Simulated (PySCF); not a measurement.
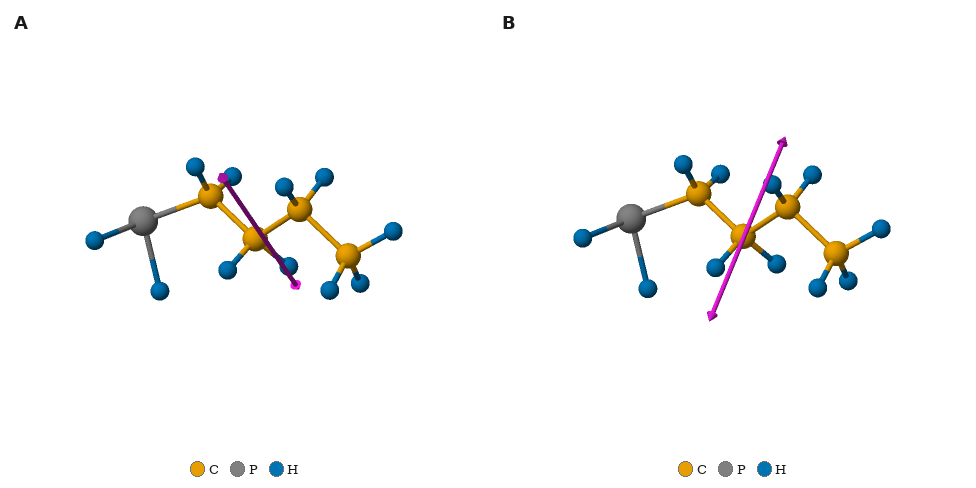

The double arrows show the directions of two transition dipoles from the ground state (lengths mean nothing). Geometry: a distorted geometry made from a computed GFN2-xTB structure, not a minimum. Method: TDDFT ωB97X-D/def2-SVPD, vertical, gas phase, core orbitals frozen in the response (PySCF 2.14.0).

One belongs to singlet state 1 and one to singlet state 2. Which is which?

A: state 1, 6.03 eV (206 nm), oscillator strength 0.055, mainly HOMO → LUMO (weight 0.81).
B: state 2, 6.12 eV (202 nm), oscillator strength 0.068, mainly HOMO → LUMO+1 (weight 0.82).

The TDDFT wB97X-D/def2-SVPD run behind this (16 atoms in its input) took 36 s of wall time on one thread (processor not recorded).
